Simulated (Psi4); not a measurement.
## Run report: C2H4B2N2, interaction calculation

The run: interaction calculation of C2H4B2N2. Method and program: HF/def2-SVP, RHF (Psi4 1.11).

The geometry comes from this level: GFN2-xTB.

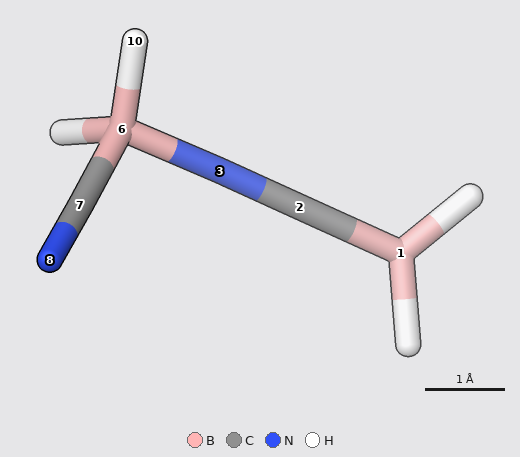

*The input geometry (stick view, seen at a tilt; atoms are numbered from 1 in the order of the input).*

## Input file (c2h4b2n2.py)
```python
import psi4

psi4.set_memory(1600000000)
psi4.set_num_threads(1)
psi4.core.set_output_file('psi4.out', False)

mol = psi4.geometry("""
0 1
B     -0.617520     0.671080    -2.387020
C     -0.347600     0.437190    -0.943080
N     -0.139680     0.257070     0.184030
H     -0.837950    -0.246030    -3.072930
H     -0.605460     1.765360    -2.792150
--
0 1
B      0.147900    -0.002740     1.572510
C      0.976720    -1.323340     1.620800
N      1.610570    -2.276360     1.676150
H     -0.903370    -0.213370     2.099420
H      0.716390     0.931150     2.042260
symmetry c1
no_reorient
no_com
""")

psi4.set_options({
    'basis': 'def2-SVP',
})

energy_value = psi4.energy('hf', bsse_type='cp', molecule=mol)
print('E =', round(energy_value, 9))
```

Command:
```bash
python c2h4b2n2.py
```

## The program's output
```
Psi4 1.11 release

   => Loading Basis Set <=

    Name: DEF2-SVP
    Role: ORBITAL
    Keyword: BASIS

         ---------------------------------------------------------
                                   SCF
                              RHF Reference
                        1 Threads,   1525 MiB Core
         ---------------------------------------------------------

  ==> Geometry <==

    Molecular point group: c1
    Full point group: C1

    Geometry (in Bohr), charge = 0, multiplicity = 1:

       Center              X                  Y                   Z               Mass
    ------------   -----------------  -----------------  -----------------  -----------------
      Gh(B)          -1.166943676993     1.268157408272    -4.510814055990    11.009305360000
      Gh(C)          -0.656868801209     0.826169364789    -1.782162914397    12.000000000000
      Gh(N)          -0.263956945204     0.485791895071     0.347766298868    14.003074004430
      Gh(H)          -1.583496006827    -0.464929318646    -5.806996102703     1.007825032230
      Gh(H)          -1.144153579920     3.336046912838    -5.276398801197     1.007825032230
         B            0.279490493955    -0.005177849584     2.971613229544    11.009305360000
         C            1.845733301257    -2.500750170863     3.062868104142    12.000000000000
         N            3.043536205879    -4.301696962947     3.167464445186    14.003074004430
         H           -1.707121889955    -0.403210863389     3.967328822309     1.007825032230
         H            1.353780899017     1.759618481720     3.859312076978     1.007825032230

  Running in c1 symmetry.

  Rotational constants: A =      0.35531  B =      0.05343  C =      0.04716 [cm^-1]
  Rotational constants: A =  10651.99186  B =   1601.68263  C =   1413.86759 [MHz]
  Nuclear repulsion =   46.155118877771493

  Charge       = 0
  Multiplicity = 1
  Electrons    = 20
  Nalpha       = 10
  Nbeta        = 10

  ==> Algorithm <==

  SCF Algorithm Type is DF.
  DIIS enabled.
  MOM disabled.
  Fractional occupation disabled.
  Guess Type is SAD.
  Energy threshold   = 1.00e-06
  Density threshold  = 1.00e-06
  Integral threshold = 1.00e-12

  ==> Primary Basis <==

  Basis Set: DEF2-SVP
    Blend: DEF2-SVP
    Number of shells: 48
    Number of basis functions: 104
    Number of Cartesian functions: 110
    Spherical Harmonics?: true
    Max angular momentum: 2

   => Loading Basis Set <=

    Name: (DEF2-SVP AUX)
    Role: JKFIT
    Keyword: DF_BASIS_SCF

  ==> Integral Setup <==

  DFHelper Memory: AOs need 0.044 GiB; user supplied 1.118 GiB.
  SCF_SUBTYPE=INCORE selected. In-core MEM_DF algorithm will be used.
  Using in-core AOs.

  ==> MemDFJK: Density-Fitted J/K Matrices <==

    J tasked:                   Yes
    K tasked:                   Yes
    wK tasked:                   No
    Memory [MiB]:              1144
    Algorithm:                 Core
    Schwarz Cutoff:           1E-12
    Mask sparsity (%):       5.9172
    Fitting Condition:        1E-10

   => Auxiliary Basis Set <=

  Basis Set: (DEF2-SVP AUX)
    Blend: DEF2-UNIVERSAL-JKFIT
    Number of shells: 174
    Number of basis functions: 526
    Number of Cartesian functions: 622
    Spherical Harmonics?: true
    Max angular momentum: 4

  Minimum eigenvalue in the overlap matrix is 2.5897245320E-03.
  Reciprocal condition number of the overlap matrix is 4.9432407644E-04.
    Using symmetric orthogonalization.

  ==> Pre-Iterations <==

  SCF Guess: Superposition of Atomic Densities via on-the-fly atomic UHF (no occupation information).

   -------------------------
    Irrep   Nso     Nmo
   -------------------------
     A        104     104
   -------------------------
    Total     104     104
   -------------------------

  ==> Iterations <==

                           Total Energy        Delta E     RMS |[F,P]|

   @DF-RHF iter SAD:  -116.84871977731960   -1.16849e+02   0.00000e+00
   @DF-RHF iter   1:  -117.96798466466922   -1.11926e+00   2.65080e-03 DIIS/ADIIS
   @DF-RHF iter   2:  -117.99454732585582   -2.65627e-02   2.15947e-03 DIIS/ADIIS
   @DF-RHF iter   3:  -118.01678354523560   -2.22362e-02   3.01665e-04 DIIS/ADIIS
   @DF-RHF iter   4:  -118.01775077121926   -9.67226e-04   9.92358e-05 DIIS
   @DF-RHF iter   5:  -118.01785624930076   -1.05478e-04   2.37689e-05 DIIS
   @DF-RHF iter   6:  -118.01786705746420   -1.08082e-05   9.15364e-06 DIIS
   @DF-RHF iter   7:  -118.01786941322449   -2.35576e-06   4.11100e-06 DIIS
   @DF-RHF iter   8:  -118.01787012068490   -7.07460e-07   1.30511e-06 DIIS
   @DF-RHF iter   9:  -118.01787018249379   -6.18089e-08   4.23651e-07 DIIS
  Energy and wave function converged.

  ==> Post-Iterations <==

    Orbital Energies [Eh]
    ---------------------

    Doubly Occupied:

       1A    -15.588687     2A    -11.267045     3A     -7.687422
       4A     -1.218458     5A     -0.816898     6A     -0.612839
       7A     -0.559024     8A     -0.553532     9A     -0.487992
      10A     -0.466995

    Virtual:

      11A     -0.007269    12A      0.093207    13A      0.176074
      14A      0.185907    15A      0.193360    16A      0.214323
      17A      0.231699    18A      0.256006    19A      0.281849
      20A      0.289578    21A      0.303810    22A      0.351109
      23A      0.355753    24A      0.362429    25A      0.377297
      26A      0.400755    27A      0.444455    28A      0.475778
      29A      0.544535    30A      0.557257    31A      0.662881
      32A      0.700138    33A      0.730136    34A      0.760793
      35A      0.809354    36A      0.826097    37A      0.841084
      38A      0.878080    39A      0.882447    40A      0.919382
      41A      0.965545    42A      1.125352    43A      1.139501
      44A      1.165738    45A      1.261099    46A      1.272867
      47A      1.298039    48A      1.342337    49A      1.367533
      50A      1.468800    51A      1.519828    52A      1.567012
      53A      1.593172    54A      1.619312    55A      1.621681
      56A      1.665584    57A      1.777757    58A      1.800111
      59A      1.833541    60A      1.860149    61A      1.879640
      62A      1.906730    63A      1.952080    64A      2.029890
      65A      2.053940    66A      2.112773    67A      2.125492
      68A      2.177660    69A      2.296184    70A      2.315804
      71A      2.354677    72A      2.425727    73A      2.464708
      74A      2.480748    75A      2.594919    76A      2.604386
      77A      2.684968    78A      2.725431    79A      2.778876
      80A      2.797206    81A      2.812829    82A      2.847247
      83A      2.869006    84A      3.128351    85A      3.185310
      86A      3.304765    87A      3.327056    88A      3.381598
      89A      3.431624    90A      3.512547    91A      3.554577
      92A      3.567692    93A      3.821891    94A      4.070716
      95A      4.099703    96A      4.203369    97A      4.457648
      98A      4.706159    99A      4.823971   100A      5.062035
     101A      6.642880   102A     13.347957   103A     19.696867
     104A     26.627165

    Final Occupation by Irrep:
              A
    DOCC [    10 ]
    NA   [    10 ]
    NB   [    10 ]

  @DF-RHF Final Energy:  -118.01787018249379

   => Energetics <=

    Nuclear Repulsion Energy =             46.1551188777714927
    One-Electron Energy =                -249.8282091964905476
    Two-Electron Energy =                  85.6552201362252674
    Total Energy =                       -118.0178701824937946

Computation Completed

Properties will be evaluated at   0.000000,   0.000000,   0.000000 [a0]

Properties computed using the SCF density matrix

 Multipole Moments:

 ------------------------------------------------------------------------------------
     Multipole            Electronic (a.u.)      Nuclear  (a.u.)        Total (a.u.)
 ------------------------------------------------------------------------------------

 L = 1.  Multiply by 2.5417464519 to convert [e a0] to [Debye]
 Dipole X            :        -34.1401814           33.4232647           -0.7169167
 Dipole Y            :         44.9019367          -43.7858614            1.1160753
 Dipole Z            :        -63.6137503           63.2341668           -0.3795835
 Magnitude           :                                                    1.3797381

 ------------------------------------------------------------------------------------

	total time  =          0 seconds =       0.00 minutes

    Psi4 run time: 0:00:00.90

    -----------------------------------------------------------------------
                               Psi4 1.11 release

    h
    h
    h

    -----------------------------------------------------------------------

    Memory:     1.5 GiB
    Threads:    1
                ecpint, einsums, f̶o̶r̶t̶e̶, gauxc, gcp, g̶d̶m̶a̶, geometric, g̶p̶u̶_̶d̶f̶c̶c̶,
                i̶n̶t̶e̶g̶r̶a̶t̶o̶r̶x̶x̶, i̶p̶i̶, libefp, m̶d̶i̶, m̶p̶2̶d̶, m̶r̶c̶c̶, ooo,
                o̶p̶e̶n̶f̶e̶r̶m̶i̶o̶n̶p̶s̶i̶4̶, pcmsolver, p̶s̶i̶4̶f̶o̶c̶k̶c̶i̶, p̶s̶i̶x̶a̶s̶,
                p̶y̶e̶i̶n̶s̶u̶m̶s̶, r̶e̶s̶p̶, s̶i̶m̶i̶n̶t̶, s̶n̶s̶m̶p̶2̶,
                v̶2̶r̶d̶m̶_̶c̶a̶s̶s̶c̶f̶

  ==> Geometry <==

    Molecular point group: c1
    Full point group: C1

    Geometry (in Bohr), charge = 0, multiplicity = 1:

       Center              X                  Y                   Z               Mass
    ------------   -----------------  -----------------  -----------------  -----------------
         B           -1.166943676993     1.268157408272    -4.510814055990    11.009305360000
         C           -0.656868801209     0.826169364789    -1.782162914397    12.000000000000
         N           -0.263956945204     0.485791895071     0.347766298868    14.003074004430
         H           -1.583496006827    -0.464929318646    -5.806996102703     1.007825032230
         H           -1.144153579920     3.336046912838    -5.276398801197     1.007825032230
      Gh(B)           0.279490493955    -0.005177849584     2.971613229544    11.009305360000
      Gh(C)           1.845733301257    -2.500750170863     3.062868104142    12.000000000000
      Gh(N)           3.043536205879    -4.301696962947     3.167464445186    14.003074004430
      Gh(H)          -1.707121889955    -0.403210863389     3.967328822309     1.007825032230
      Gh(H)           1.353780899017     1.759618481720     3.859312076978     1.007825032230

  Running in c1 symmetry.

  Rotational constants: A =      0.35531  B =      0.05343  C =      0.04716 [cm^-1]
  Rotational constants: A =  10651.99186  B =   1601.68263  C =   1413.86759 [MHz]
  Nuclear repulsion =   46.591229166750928

  Charge       = 0
  Multiplicity = 1
  Electrons    = 20
  Nalpha       = 10
  Nbeta        = 10

  ==> Iterations <==

                           Total Energy        Delta E     RMS |[F,P]|

   @DF-RHF iter SAD:  -116.87960327150662   -1.16880e+02   0.00000e+00
   @DF-RHF iter   1:  -118.01270486205318   -1.13310e+00   2.15880e-03 DIIS/ADIIS
   @DF-RHF iter   2:  -118.03245387697592   -1.97490e-02   1.76123e-03 DIIS/ADIIS
   @DF-RHF iter   3:  -118.04728748669223   -1.48336e-02   2.91017e-04 DIIS/ADIIS
   @DF-RHF iter   4:  -118.04815101091711   -8.63524e-04   7.95412e-05 DIIS
   @DF-RHF iter   5:  -118.04821470623571   -6.36953e-05   1.79573e-05 DIIS
   @DF-RHF iter   6:  -118.04822033584819   -5.62961e-06   7.75664e-06 DIIS
   @DF-RHF iter   7:  -118.04822206954526   -1.73370e-06   4.09514e-06 DIIS
   @DF-RHF iter   8:  -118.04822287086262   -8.01317e-07   9.84982e-07 DIIS
  Energy and wave function converged.

  ==> Post-Iterations <==

    Final Occupation by Irrep:
              A
    DOCC [    10 ]
    NA   [    10 ]
    NB   [    10 ]

  @DF-RHF Final Energy:  -118.04822287086262

   => Energetics <=

    Nuclear Repulsion Energy =             46.5912291667509280
    One-Electron Energy =                -250.5669058467158834
    Two-Electron Energy =                  85.9274538091023317
    Total Energy =                       -118.0482228708626167

Computation Completed

Properties will be evaluated at   0.000000,   0.000000,   0.000000 [a0]

Properties computed using the SCF density matrix

 Multipole Moments:

 ------------------------------------------------------------------------------------
     Multipole            Electronic (a.u.)      Nuclear  (a.u.)        Total (a.u.)
 ------------------------------------------------------------------------------------

 L = 1.  Multiply by 2.5417464519 to convert [e a0] to [Debye]
 Dipole X            :         14.1411302          -14.3512794           -0.2101492
 Dipole Y            :        -17.3856114           17.5694641            0.1838527
 Dipole Z            :         40.7544841          -41.8960786           -1.1415945
 Magnitude           :                                                    1.1752457

 ------------------------------------------------------------------------------------

	total time  =          1 seconds =       0.02 minutes

    Psi4 run time: 0:00:00.61

    -----------------------------------------------------------------------
                               Psi4 1.11 release

    h
    h
    h

    -----------------------------------------------------------------------

    Memory:     1.5 GiB
    Threads:    1
                ecpint, einsums, f̶o̶r̶t̶e̶, gauxc, gcp, g̶d̶m̶a̶, geometric, g̶p̶u̶_̶d̶f̶c̶c̶,
                i̶n̶t̶e̶g̶r̶a̶t̶o̶r̶x̶x̶, i̶p̶i̶, libefp, m̶d̶i̶, m̶p̶2̶d̶, m̶r̶c̶c̶, ooo,
                o̶p̶e̶n̶f̶e̶r̶m̶i̶o̶n̶p̶s̶i̶4̶, pcmsolver, p̶s̶i̶4̶f̶o̶c̶k̶c̶i̶, p̶s̶i̶x̶a̶s̶,
                p̶y̶e̶i̶n̶s̶u̶m̶s̶, r̶e̶s̶p̶, s̶i̶m̶i̶n̶t̶, s̶n̶s̶m̶p̶2̶,
                v̶2̶r̶d̶m̶_̶c̶a̶s̶s̶c̶f̶

  ==> Geometry <==

    Molecular point group: c1
    Full point group: C1

    Geometry (in Bohr), charge = 0, multiplicity = 1:

       Center              X                  Y                   Z               Mass
    ------------   -----------------  -----------------  -----------------  -----------------
         B           -1.166943676993     1.268157408272    -4.510814055990    11.009305360000
         C           -0.656868801209     0.826169364789    -1.782162914397    12.000000000000
         N           -0.263956945204     0.485791895071     0.347766298868    14.003074004430
         H           -1.583496006827    -0.464929318646    -5.806996102703     1.007825032230
         H           -1.144153579920     3.336046912838    -5.276398801197     1.007825032230
         B            0.279490493955    -0.005177849584     2.971613229544    11.009305360000
         C            1.845733301257    -2.500750170863     3.062868104142    12.000000000000
         N            3.043536205879    -4.301696962947     3.167464445186    14.003074004430
         H           -1.707121889955    -0.403210863389     3.967328822309     1.007825032230
         H            1.353780899017     1.759618481720     3.859312076978     1.007825032230

  Running in c1 symmetry.

  Rotational constants: A =      0.35531  B =      0.05343  C =      0.04716 [cm^-1]
  Rotational constants: A =  10651.99186  B =   1601.68263  C =   1413.86759 [MHz]
  Nuclear repulsion =  159.847669244368490

  Charge       = 0
  Multiplicity = 1
  Electrons    = 40
  Nalpha       = 20
  Nbeta        = 20

  ==> Iterations <==

                           Total Energy        Delta E     RMS |[F,P]|

   @DF-RHF iter SAD:  -234.49206429329541   -2.34492e+02   0.00000e+00
   @DF-RHF iter   1:  -236.00584498858086   -1.51378e+00   3.51488e-03 DIIS/ADIIS
   @DF-RHF iter   2:  -236.07611881804274   -7.02738e-02   2.37014e-03 DIIS/ADIIS
   @DF-RHF iter   3:  -236.10266362087012   -2.65448e-02   5.07480e-04 DIIS/ADIIS
   @DF-RHF iter   4:  -236.10534385298138   -2.68023e-03   1.77248e-04 DIIS/ADIIS
   @DF-RHF iter   5:  -236.10564645876019   -3.02606e-04   4.02151e-05 DIIS
   @DF-RHF iter   6:  -236.10566309249199   -1.66337e-05   2.46734e-05 DIIS
   @DF-RHF iter   7:  -236.10566697340764   -3.88092e-06   6.37494e-06 DIIS
   @DF-RHF iter   8:  -236.10566744689723   -4.73490e-07   2.09150e-06 DIIS
   @DF-RHF iter   9:  -236.10566756922128   -1.22324e-07   9.56344e-07 DIIS
  Energy and wave function converged.

  ==> Post-Iterations <==

    Orbital Energies [Eh]
    ---------------------

    Doubly Occupied:

       1A    -15.709466     2A    -15.524647     3A    -11.378325
       4A    -11.212863     5A     -7.718181     6A     -7.580743
       7A     -1.335709     8A     -1.163113     9A     -0.950659
      10A     -0.871975    11A     -0.691017    12A     -0.659529
      13A     -0.647105    14A     -0.625303    15A     -0.582477
      16A     -0.528816    17A     -0.482412    18A     -0.477488
      19A     -0.431157    20A     -0.405496

    Virtual:

      21A     -0.041802    22A      0.082809    23A      0.152659
      24A      0.162065    25A      0.208601    26A      0.222079
      27A      0.234881    28A      0.253916    29A      0.271691
      30A      0.302203    31A      0.320068    32A      0.330384
      33A      0.348080    34A      0.379016    35A      0.400989
      36A      0.416701    37A      0.420747    38A      0.444628
      39A      0.502535    40A      0.601503    41A      0.702927
      42A      0.750175    43A      0.762582    44A      0.781447
      45A      0.815948    46A      0.820222    47A      0.843414
      48A      0.879773    49A      0.897957    50A      0.909934
      51A      0.923738    52A      0.942506    53A      1.039188
      54A      1.059679    55A      1.106339    56A      1.114183
      57A      1.133430    58A      1.173158    59A      1.226762
      60A      1.229961    61A      1.253018    62A      1.320014
      63A      1.359028    64A      1.428103    65A      1.436088
      66A      1.470749    67A      1.531692    68A      1.638127
      69A      1.674708    70A      1.765224    71A      1.774300
      72A      1.788648    73A      1.812764    74A      1.828837
      75A      1.860927    76A      1.877868    77A      1.919453
      78A      1.953309    79A      1.997108    80A      2.031635
      81A      2.076574    82A      2.117986    83A      2.222375
      84A      2.266177    85A      2.316139    86A      2.363257
      87A      2.385364    88A      2.434523    89A      2.514131
      90A      2.585320    91A      2.654221    92A      2.665019
      93A      2.891194    94A      2.902384    95A      2.914264
      96A      2.966019    97A      3.143355    98A      3.197842
      99A      3.286434   100A      3.383049   101A      3.445163
     102A      3.544706   103A      3.875639   104A      3.953678

    Final Occupation by Irrep:
              A
    DOCC [    20 ]
    NA   [    20 ]
    NB   [    20 ]

  @DF-RHF Final Energy:  -236.10566756922128

   => Energetics <=

    Nuclear Repulsion Energy =            159.8476692443684897
    One-Electron Energy =                -633.9536384826635640
    Two-Electron Energy =                 238.0003016690737923
    Total Energy =                       -236.1056675692212821

Computation Completed

Properties will be evaluated at   0.000000,   0.000000,   0.000000 [a0]

Properties computed using the SCF density matrix

 Multipole Moments:

 ------------------------------------------------------------------------------------
     Multipole            Electronic (a.u.)      Nuclear  (a.u.)        Total (a.u.)
 ------------------------------------------------------------------------------------

 L = 1.  Multiply by 2.5417464519 to convert [e a0] to [Debye]
 Dipole X            :        -20.4782273           19.0719853           -1.4062420
 Dipole Y            :         28.0322065          -26.2163973            1.8158092
 Dipole Z            :        -24.1492860           21.3380882           -2.8111978
 Magnitude           :                                                    3.6300844

 ------------------------------------------------------------------------------------

	total time  =          1 seconds =       0.02 minutes

    Psi4 run time: 0:00:00.70

  //>>>>>>>>>>>>>>>>>>>>>>>>>>>>>>>>>>>//
  //          ManyBody Results         //
  //<<<<<<<<<<<<<<<<<<<<<<<<<<<<<<<<<<<//

   ==> N-Body: Counterpoise Corrected (CP) energies <==

              MC n-Body  Total Energy            Interaction Energy                          N-body Contribution to Interaction Energy
                         [Eh]                    [Eh]                  [kcal/mol]            [Eh]                  [kcal/mol]
              §A  1        N/A                   0.000000000000        0.000000000000        0.000000000000        0.000000000000
     FULL/RTN §A  2        N/A                  -0.039574515865      -24.833383625366       -0.039574515865      -24.833383625366

   MC Legend: §A: "(auto)"

[set-up sections that repeat, and orbital energies of the middle runs, are left out above]
```

## Standard output
```
E = -0.039574516
```

## Results in brief

- outcome: converged
- basis functions: 104
- hardware: 1 thread of AMD EPYC (Zen 5), 24 GiB of memory available, shared host
- wall time: 4.5 s
- peak memory: 0.26 GiB
